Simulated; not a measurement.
## How the smearing shapes the phonons of MgPd (Pm-3m)

Aim: see how the phonons of MgPd (Pm-3m) along the first symmetry line respond to the electronic smearing.

Calculated with an electronic-structure code; DFT PBEsol, scalar-relativistic, plane waves, PAW.

## (1) The structure

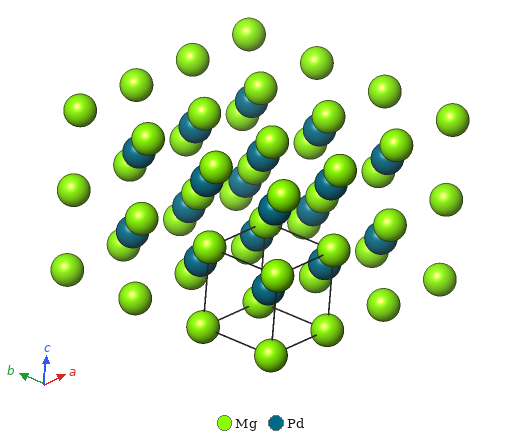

The starting structure, seen from a free direction (magnesium green, palladium blue). 3×3×2 cells are drawn. Some periodic images of atoms are drawn too.

## (2) Relaxing cell and atoms

The structure is brought to rest under this functional.

The input, input.yaml:

```yaml
crystal:
  lattice:
    - [3.16, 0.0, 0.0]
    - [0.0, 3.16, 0.0]
    - [0.0, 0.0, 3.16]
  atoms:
    - { symbol: Mg, position: [0.0, 0.0, 0.0] }
    - { symbol: Pd, position: [0.5, 0.5, 0.5] }
kpoints:
  mp_grid: { grid: [10, 10, 10] }
hamiltonian:
  xc: pbesol
scf:
  occupations: { method: gaussian, width: 0.1 }
output:
  forces: true
  stress: true
  eigenvalues: true
relax:
  adjacent_minimum: "off"
  f_tol: 0.005
  max_steps: 80
  cell: { stress_tol: 0.05 }
```

Started as:

```sh
> dft run input.yaml --threads 4 --pin off --max-ram 8192MiB --backend cpu --events-out ev --progress --plain --runs-dir out
```

Numbers of over 12 decimals in the logs are rounded to 6 here.

What it wrote:

```text
[the first part of the log is left out]
  E_xc         = -197.667472
  E_vxc        = -250.089268  (∫ρ·V_xc dr)
  E_paw        = -3966.062351  (= ΣΔE_a)
  E_vpaw       = -356.353490  (= ΣTr[D̂ρ^β])
  E_aug_tail   = 0.000172  (compensation charges beyond the density's cutoff)
  E_ewald      = -3416.906784
  E_core_change = 0.361386  (= ΣΔE_core)
  E_smearing   = -0.005611  (= −TS)
  E_closure    = -0.000000  (closes the sum)
  Σ components = -8820.099894   (vs F -8820.099894, Δ=0.00e0)
--- Forces (eV/Å), atoms counted from 1 ---
  atom   1  Mg     0.00000000     0.00000000     0.00000000
  atom   2  Pd     0.00000000     0.00000000     0.00000000
  max |Σ_I F_I| component: 5.26e-29 eV/Å
--- Stress (GPa, compression-positive) ---
       -0.008519      -0.000000       0.000000
       -0.000000      -0.008519       0.000000
        0.000000       0.000000      -0.008519
  P = ⅓ Tr σ = -0.0085 GPa (-0.085 kbar)
--- Band table (eV; the first three rows and the last of 56) ---
  k-point 0: bands = ["-70.5618", "-60.7586", "-36.3037", "-36.3037", "-36.3037", "-27.6960", "-27.6960", "-27.6960", "6.0884", "9.7069", "9.7069", "11.7563", "11.7563", "11.7563", "20.9185", "20.9185", "20.9185", "23.7390"]
  k-point 1: bands = ["-70.5615", "-60.7585", "-36.3085", "-36.3033", "-36.3033", "-27.6983", "-27.6959", "-27.6959", "6.2568", "9.7405", "9.7783", "11.6710", "11.6710", "11.7659", "19.6244", "21.1492", "21.1492", "23.6084"]
  k-point 2: bands = ["-70.5608", "-60.7582", "-36.3212", "-36.3021", "-36.3021", "-27.7042", "-27.6958", "-27.6958", "6.7442", "9.8305", "9.9677", "11.4597", "11.4597", "11.7912", "17.5758", "21.7882", "21.7882", "23.2627"]
  k-point 55: bands = ["-70.5534", "-60.7548", "-36.3447", "-36.3447", "-36.3447", "-27.7154", "-27.7154", "-27.7154", "9.5386", "9.5386", "9.5386", "12.5233", "12.5233", "17.2417", "17.2417", "17.2417", "20.2409", "21.0535"]
--- Relaxed structure (3 steps of the walk, 3 accepted, 1 SCFs on fresh bases) ---
  F+E_penalty+E_count = -8820.09989439 eV   max|allowed force component| = 2.419e-29 eV/Å   (the final SCF, on the basis selected at the relaxed cell)
  cell:  # Å, volume = 31.0542 Å³
    - [3.143210, 0, 0.0]
    - [0, 3.143210, 0]
    - [0, 0, 3.143210]
  atoms:
    - { symbol: Mg, position: [0, 0, 0] }
    - { symbol: Pd, position: [0.500000, 0.500000, 0.500000] }
```

Wall time 3.7 s (4 threads of Arm Neoverse N1, shared host); peak memory 0.32 GiB; 12 s of CPU time.

Step by step:

| step | energy less that of the first step (eV) | largest force component (eV/Å) | pressure (GPa) | volume (Å³) |
| --- | --- | --- | --- | --- |
| 1 | 0.0000 | 0.0000 | -1.62 | 31.55 |
| 2 | -0.0025 | 0.0000 | 0.39 | 30.94 |
| 3 | -0.0027 | 0.0000 | -0.01 | 31.05 |
| 4 | -0.0026 | 0.0000 | -0.01 | 31.05 |

The log counts 1 steps on a newly chosen plane-wave basis, not all of them marked here; energy and pressure can jump at such steps.

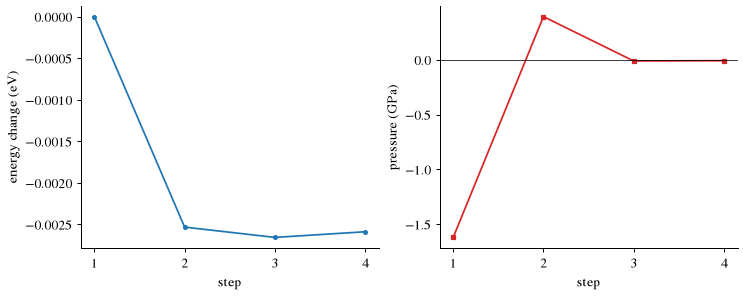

Energy and pressure along the relaxation.

| conventional cell, symmetrised | before | after | change |
| --- | --- | --- | --- |
| a (Å) | 3.160 | 3.143 | -0.5 % |
| b (Å) | 3.160 | 3.143 | -0.5 % |
| c (Å) | 3.160 | 3.143 | -0.5 % |
| volume (Å³/atom) | 15.78 | 15.53 | -1.6 % |

The relaxed structure:

```
Mg Pd
1.0
     3.14321    0.00000    0.00000
     0.00000    3.14321    0.00000
     0.00000    0.00000    3.14321
Mg Pd
1 1
Cartesian
  0.0000 0.0000 0.0000
  1.5716 1.5716 1.5716
```

This step gave:

* pressure: -0.008519 GPa
* volume per atom: 15.53 Å³
* metallic on mesh: yes
* gap on the k-mesh: 0 eV

The largest force is now zero by symmetry and the largest stress component 0.0085 GPa, small enough for phonons.

## (3) Phonons along a line: Fermi–Dirac smearing of 0.1 eV

Each wavevector is solved by itself, so no interpolation smooths a dip of the branch.

The input, input.yaml:

```yaml
crystal:
  lattice:
    - [3.1432099372, 0.0, 0.0]
    - [0.0, 3.1432099372, 0.0]
    - [0.0, 0.0, 3.1432099372]
  atoms:
    - { symbol: Mg, position: [0.0, 0.0, 0.0] }
    - { symbol: Pd, position: [0.5, 0.5, 0.5] }
kpoints:
  mp_grid: { grid: [16, 16, 16] }
hamiltonian:
  xc: pbesol
scf:
  occupations: { method: fermi_dirac, width: 0.1 }
output:
  eigenvalues: true
phonons:
  method: dfpt
  qpoints:
    - [0, 0, 0]
    - [0.0, 0.0625, 0.0]
    - [0.0, 0.1875, 0.0]
    - [0.0, 0.3125, 0.0]
    - [0.0, 0.4375, 0.0]
```

What it wrote:

```text
[...]
Crystal: 2 atoms, lattice volume = 31.054 Å³
Basis set: ecut = 420 eV, 619 PW (Γ), exchange–correlation on 48×48×48 points (8 copies of the dense FFT grid, shifted against one another)
Bands: 18, of which v1, the nominal top of the filled ones, is band 14 counted from 1 (13 counted from 0)
Symmetry: 48 space group operations
k-points: 165 of 4096
[...]
SCF iter   1: F=—  HF=-8820.117099 eV  |F-HF|=—  |Δ(HF+E_count)|=         —  Δρ=9.02e-3  dr2=2.65e-2  ethr=1.77e-3  ⟨swp⟩=5.0  Hψ=13957  notcnv=0
[...]
SCF iter   7: F=-8820.111305 eV  HF=-8820.111305 eV  |F-HF|=0.00e0  |Δ(HF+E_count)|=  6.91e-11  Δρ=8.83e-8  dr2=7.18e-13  ethr=1.00e-12  ⟨swp⟩=5.4  Hψ=11985  notcnv=0
SCF 1 converged in 7 iterations: F = -8820.111305 eV  dr2 = 7.18e-13
[...]
NSCF: frozen V_eff on 165 k-points
WARN: eigensolver did not converge in 6 slots of this pass, the one above among them; of largest residual over every band (k=42): 1 band(s) unlocked (lowest unlocked band 17, counted from 0; max residual 5.03e-4 eV among the unlocked bands, 5.03e-4 eV over every band); of lowest unlocked band (k=39): band 17
[...]
DFPT response loops at q = (0, 0, 0) (fractional): preconditioner auto → Kerker (q_TF=auto, 2.682 Å⁻¹) (partly filled bands, converged f_vac=0.000); β = 1.00, the filter's whole step (`scf.mixing.beta` (0.50) is not read by the response loops under this deck's `scf.mixing.preconditioner`; to damp them name `kerker` or `kerker_dos`, under which they read `scf.mixing.beta`, and type it under 1.00, their step now; both keys bind the ground state too); Broyden in place of MSR1
[...]
SCF converged after 7 iterations
Free energy (F): -8820.111305 eV
[...]
Internal energy: -8820.086104 eV  (E = F + TS)
E sigma→0 (E₀):  -8820.098705 eV
Entropy (-TS):   -0.025201 eV (-12.601 meV/atom)
Fermi energy:    13.857442 eV
[...]
--- Band table (eV; the first three rows and the last of 165) ---
  k-point 0: bands = [... 10 lower, 9.6976, 11.7465, 11.7465, 11.7465, 20.9183, 20.9183, 20.9183, 23.7374]
  k-point 1: bands = [... 10 lower, 9.7261, 11.7122, 11.7122, 11.7503, 20.3114, 21.0095, 21.0095, 23.6856]
  k-point 2: bands = [... 10 lower, 9.8076, 11.6170, 11.6170, 11.7612, 19.1211, 21.2745, 21.2745, 23.5372]
  k-point 164: bands = [... 10 lower, 9.5321, 12.5109, 12.5109, 17.2403, 17.2403, 17.2403, 20.2425, 21.0509]
--- Phonons (Γ-DFPT): 2 representative perturbations + reference (Σ response iterations 7) ---
  ASR residual: 2.119e-4 → 0.000e0 eV/Å²; symmetrization residual: 1.127e-6 eV/Å²
  ASR residual per site (eV/Å²): 2.33e-5 2.12e-4
  Γ frequencies (cm⁻¹): 0.00 0.00 0.00 247.93 247.93 247.93
  non-analytic LO–TO correction: not included (Born effective charges unavailable; polar crystals: no LO–TO splitting at Γ)
--- Phonons (arbitrary-q DFPT): 5 explicit q-points ---
  q = [0, 0, 0] (of the zone-centre solve; hermiticity 5.04e-7, symmetrization 4.31e-12): -0.00 -0.00 0.00 247.93 247.93 247.93
  q = [0, 0.0625, 0] (4 solved perturbations in 4032 linear systems a pass and spin channel, the states on 1296 of 4096 k-point pairs; hermiticity 3.80e-7, symmetrization 3.69e-11): 20.30 20.30 24.40 247.38 247.38 249.50
[...]
sum rule: each row above includes the acoustic sum rule's correction from the zone centre's row sums; it moved no ω² by more than (0.74 cm⁻¹)²
```

It took 6.4 min on 4 threads; peak memory 1.8 GiB.

The column dr2 measures how far the density is from self-consistency, as an energy; F and HF (Harris–Foulkes) agree once it is small.

Each wavevector solved by linear response. Frequency against |q| along the line:

| \|q\| along the line (Å⁻¹) | mode 1 = mode 2 (cm⁻¹) | mode 3 (cm⁻¹) | mode 4 = mode 5 (cm⁻¹) | mode 6 (cm⁻¹) |
| --- | --- | --- | --- | --- |
| 0.000 | 0 | 0 | 248 | 248 |
| 0.125 | 20.3 | 24.4 | 247 | 250 |
| 0.375 | 59.5 | 73.9 | 243 | 265 |
| 0.625 | 93.4 | 109 | 237 | 293 |
| 0.875 | 114 | 125 | 231 | 315 |

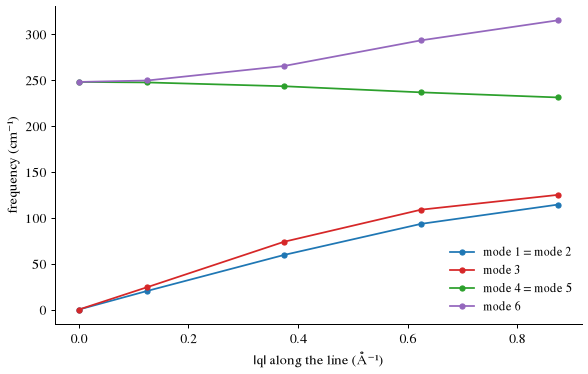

Frequency, plotted against |q| along the line.

## (4) Phonons along a line: Fermi–Dirac smearing of 0.25 eV

Each wavevector is solved by itself, so no interpolation smooths a dip of the branch.

input.yaml: that of step 3 with these lines changed.

```diff
@@ -13,3 +13,3 @@
 scf:
-  occupations: { method: fermi_dirac, width: 0.1 }
+  occupations: { method: fermi_dirac, width: 0.25 }
 output:
```

Wider smearing eases the sum over k-points of a metal but moves the result away from its zero-temperature value.

What it wrote:

```text
band count auto-derived: 19 (N_el = 28.0; filled up to band 14; 18 by the electrons, moments and atoms)
[...]
Crystal: 2 atoms, lattice volume = 31.054 Å³
Basis set: ecut = 420 eV, 619 PW (Γ), exchange–correlation on 48×48×48 points (8 copies of the dense FFT grid, shifted against one another)
Bands: 19, of which v1, the nominal top of the filled ones, is band 14 counted from 1 (13 counted from 0)
Symmetry: 48 space group operations
k-points: 165 of 4096
[...]
SCF iter   1: F=—  HF=-8820.178705 eV  |F-HF|=—  |Δ(HF+E_count)|=         —  Δρ=9.41e-3  dr2=2.95e-2  ethr=1.77e-3  ⟨swp⟩=4.9  Hψ=13684  notcnv=0
[...]
SCF iter   7: F=-8820.172620 eV  HF=-8820.172620 eV  |F-HF|=0.00e0  |Δ(HF+E_count)|=  2.73e-11  Δρ=8.57e-8  dr2=8.01e-13  ethr=1.00e-12  ⟨swp⟩=5.5  Hψ=13321  notcnv=0
SCF 1 converged in 7 iterations: F = -8820.172620 eV  dr2 = 8.01e-13
[...]
SCF converged after 7 iterations
Free energy (F): -8820.172620 eV
[...]
Internal energy: -8820.034386 eV  (E = F + TS)
E sigma→0 (E₀):  -8820.103503 eV
Entropy (-TS):   -0.138233 eV (-69.117 meV/atom)
Fermi energy:    13.840020 eV
[...]
--- Band table (eV; the first three rows and the last of 165) ---
  k-point 0: bands = [... 10 lower, 9.6908, 11.7385, 11.7385, 11.7385, 20.9183, 20.9183, 20.9183, 23.7367, ... 1 higher]
  k-point 1: bands = [... 10 lower, 9.7192, 11.7043, 11.7043, 11.7424, 20.3110, 21.0095, 21.0095, 23.6849, ... 1 higher]
  k-point 2: bands = [... 10 lower, 9.8009, 11.6093, 11.6093, 11.7533, 19.1204, 21.2744, 21.2744, 23.5368, ... 1 higher]
  k-point 164: bands = [... 10 lower, 9.5267, 12.5020, 12.5020, 17.2388, 17.2388, 17.2388, 20.2450, 21.0492, ... 1 higher]
[...]
ASR residual: 2.407e-4 → 0.000e0 eV/Å²; symmetrization residual: 9.317e-7 eV/Å²
  ASR residual per site (eV/Å²): 3.15e-5 2.41e-4
  Γ frequencies (cm⁻¹): 0.00 0.00 0.00 248.27 248.27 248.27
[...]
--- Phonons (arbitrary-q DFPT): 5 explicit q-points ---
[...]
```

Elapsed: 6.5 min, on 4 threads; peak memory 1.8 GiB.

Each wavevector solved by linear response. Frequency against |q| along the line:

| \|q\| along the line (Å⁻¹) | mode 1 = mode 2 (cm⁻¹) | mode 3 (cm⁻¹) | mode 4 = mode 5 (cm⁻¹) | mode 6 (cm⁻¹) |
| --- | --- | --- | --- | --- |
| 0.000 | 0 | 0 | 248 | 248 |
| 0.125 | 20.4 | 26.3 | 248 | 250 |
| 0.375 | 59.7 | 74.5 | 244 | 267 |
| 0.625 | 93.5 | 109 | 237 | 295 |
| 0.875 | 114 | 125 | 231 | 315 |

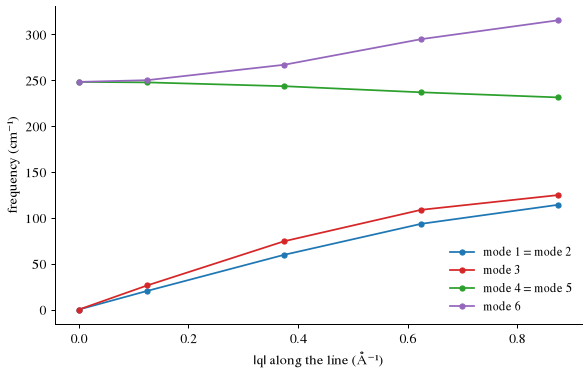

Frequency against |q| along the line.

Against step 3 (now smearing width 0.25 eV), the free energy moves by -30.7 meV an atom.

## (5) Phonons along a line: Fermi–Dirac smearing of 0.04 eV

Each wavevector is solved by itself, so no interpolation smooths a dip of the branch.

input.yaml: that of step 4 with these lines changed.

```diff
@@ -13,3 +13,3 @@
 scf:
-  occupations: { method: fermi_dirac, width: 0.25 }
+  occupations: { method: fermi_dirac, width: 0.04 }
 output:
```

Narrower smearing comes nearer the zero-temperature value but asks more of the mesh.

What it wrote:

```text
[...]
Crystal: 2 atoms, lattice volume = 31.054 Å³
Basis set: ecut = 420 eV, 619 PW (Γ), exchange–correlation on 48×48×48 points (8 copies of the dense FFT grid, shifted against one another)
Bands: 18, of which v1, the nominal top of the filled ones, is band 14 counted from 1 (13 counted from 0)
Symmetry: 48 space group operations
k-points: 165 of 4096
[...]
SCF iter   1: F=—  HF=-8820.106430 eV  |F-HF|=—  |Δ(HF+E_count)|=         —  Δρ=8.93e-3  dr2=2.58e-2  ethr=1.77e-3  ⟨swp⟩=5.5  Hψ=14254  notcnv=0
[...]
SCF iter   7: F=-8820.100755 eV  HF=-8820.100755 eV  |F-HF|=1.82e-12  |Δ(HF+E_count)|=  6.18e-11  Δρ=8.44e-8  dr2=8.97e-13  ethr=1.00e-12  ⟨swp⟩=5.6  Hψ=12059  notcnv=0
SCF 1 converged in 7 iterations: F = -8820.100755 eV  dr2 = 8.97e-13
[...]
SCF converged after 7 iterations
Free energy (F): -8820.100755 eV
[...]
Internal energy: -8820.096785 eV  (E = F + TS)
E sigma→0 (E₀):  -8820.098770 eV
Entropy (-TS):   -0.003969 eV (-1.985 meV/atom)
Fermi energy:    13.855252 eV
[...]
--- Band table (eV; the first three rows and the last of 165) ---
  k-point 0: bands = [... 10 lower, 9.6982, 11.7472, 11.7472, 11.7472, 20.9183, 20.9183, 20.9183, 23.7374]
  k-point 1: bands = [... 10 lower, 9.7266, 11.7129, 11.7129, 11.7510, 20.3114, 21.0095, 21.0095, 23.6855]
  k-point 2: bands = [... 10 lower, 9.8081, 11.6177, 11.6177, 11.7619, 19.1212, 21.2745, 21.2745, 23.5371]
  k-point 164: bands = [... 10 lower, 9.5326, 12.5116, 12.5116, 17.2405, 17.2405, 17.2405, 20.2422, 21.0509]
[...]
ASR residual: 1.936e-4 → 0.000e0 eV/Å²; symmetrization residual: 1.153e-6 eV/Å²
  ASR residual per site (eV/Å²): 1.56e-5 1.94e-4
  Γ frequencies (cm⁻¹): 0.00 0.00 0.00 247.85 247.85 247.85
[...]
--- Phonons (arbitrary-q DFPT): 5 explicit q-points ---
[...]
```

Elapsed: 6.3 min, on 4 threads; peak memory 1.8 GiB; 25 min of CPU time.

(Continued in part 2 of 2.)

[Logs are printed without paths, hosts, clocks, repeated set-up lines and the standing remarks that a program may print on its own settings, such as how far it seeks lower states.]

[Hosts, paths, dates, database ids (printed as entryN), source tags and the programs' standing remarks are cut or masked in the printed files.]
